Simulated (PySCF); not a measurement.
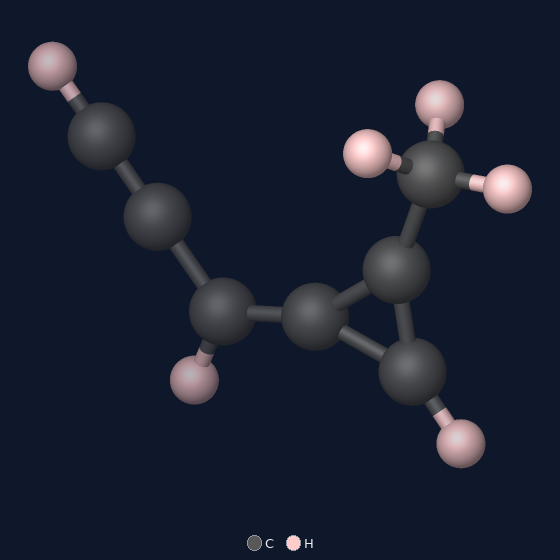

The molecule: C₇H₆, SMILES C#C/C=C1C=C/1C.

Vertical TDDFT excitations, PBE0/def2-SVPD with PySCF 2.14.0, at a GFN2-xTB geometry (no frequency check), gas phase.

Question: Where does it absorb, and how strongly?

Answer: The lowest singlet lies at 4.12 eV (301 nm, f = 0.015); the brightest of the first 6 is S4 at 5.60 eV (221 nm), f = 0.466, mainly HOMO → LUMO+1 (90 %). No singlet lies below 3.1 eV (beyond 400 nm), so at this level no vertical transition falls in the visible.


| state | E (eV) | λ (nm) | f | main character |
| --- | --- | --- | --- | --- |
| S1 | 4.12 | 301 | 0.015 | HOMO → LUMO (99 %) |
| S2 | 5.27 | 235 | 0.000 | HOMO → LUMO+2 (93 %) |
| S3 | 5.52 | 224 | 0.001 | HOMO → LUMO+3 (68 %) |
| S4 | 5.60 | 221 | 0.466 | HOMO → LUMO+1 (90 %) |
| S5 | 5.98 | 207 | 0.000 | HOMO−1 → LUMO (99 %) |
| S6 | 6.14 | 202 | 0.000 | HOMO → LUMO+4 (91 %) |

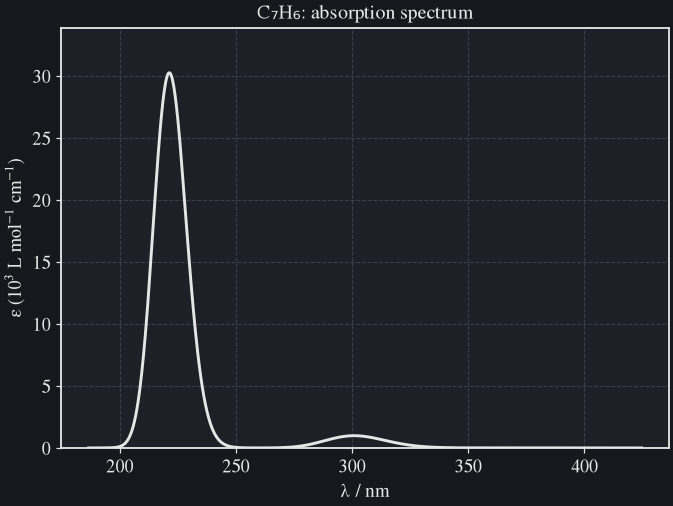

The lowest 6 singlet states are shown; each is broadened by a Gaussian of 1/e half-width 0.25 eV.

Note: states above the negative HOMO energy depend on the basis; the tight-binding geometry is rougher than a DFT one and adds to the error; core orbitals are frozen in the response.

The TDDFT PBE0/def2-SVPD run behind this (13 atoms in its input) took 22 s on one thread of Arm Neoverse V2, with a peak memory of 0.76 GiB. The host was shared with other jobs, which can slow a run.
